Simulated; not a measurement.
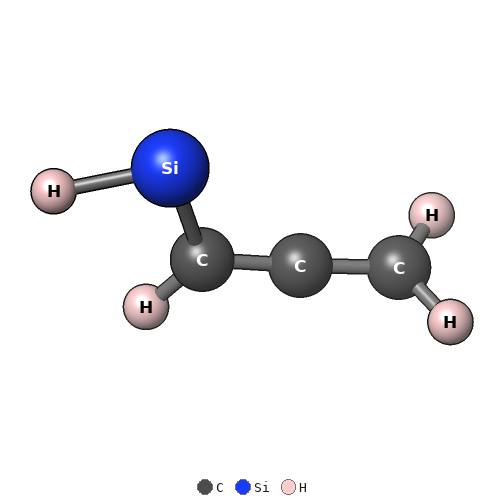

The computed structure is the end point of a PBE0-D4/def2-TZVP optimisation. No frequency run is at hand to confirm it as a minimum. Properties computed with RHF-CCSD(T), frozen core/def2-TZVPP.

What does the calculation give?

The species is C3H4Si.
- T1 diagnostic: 0.014

Run time: the CCSD(T)/def2-TZVPP run behind this (8 atoms in its input) took 38 s of wall time on 2 threads of Arm Neoverse V2. The host was shared, and the program was a development build.
